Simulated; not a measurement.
# Neighbours in NaI, shell by shell

NaI, tetragonal, space group P4/nmm (No. 129), a = 5.572 Å and c = 4.372 Å. Cell and atoms were relaxed with PBEsol.

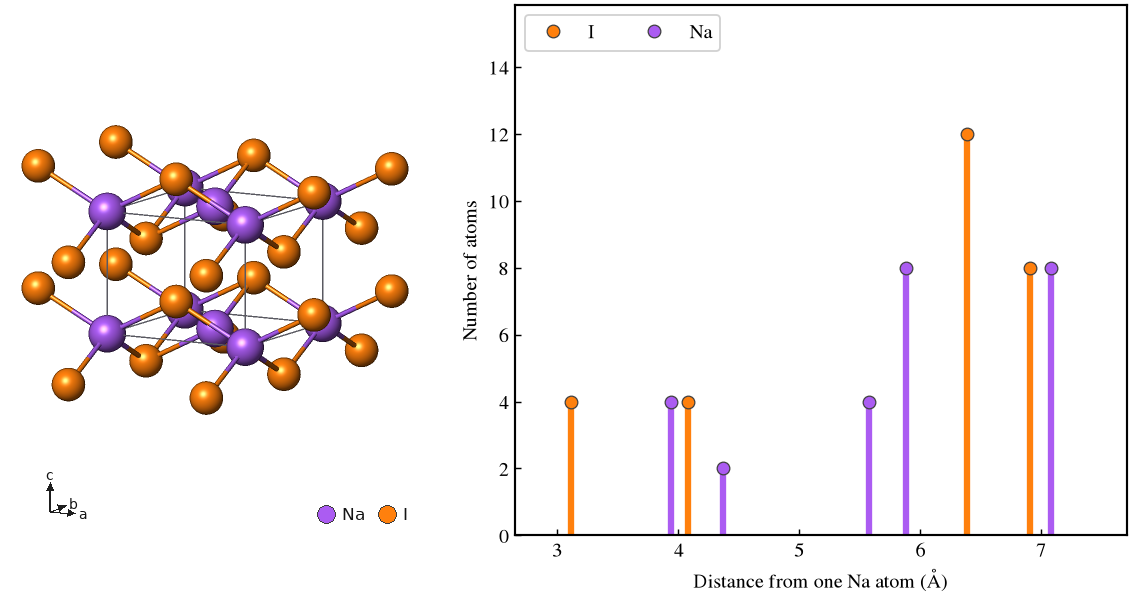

Counting outward from one Na, the atoms come in shells: 4 I at 3.11 Å, 4 Na at 3.94 Å, 4 I at 4.08 Å and 2 Na at 4.37 Å. These are the distances at which a pair distribution function of the crystal peaks. The nearest other Na atoms lie 3.94 Å away, 1.27 times as far as the first shell.

```
distance (Å)  element  atoms
       3.114        I      4
       3.940       Na      4
       4.080        I      4
       4.372       Na      2
       5.572       Na      4
       5.885       Na      8
       6.390        I     12
       6.906        I      8
       7.083       Na      8
```

This arrangement was built for the calculation; it isn't taken from a measured crystal.

Cost of the run (cell relaxation, PBEsol, NaI, 4 atoms, k-mesh 4×4×6, cutoff 420 eV): 2.9 s of wall time on 4 threads of AMD EPYC 7R13 (Zen 3), shared host.
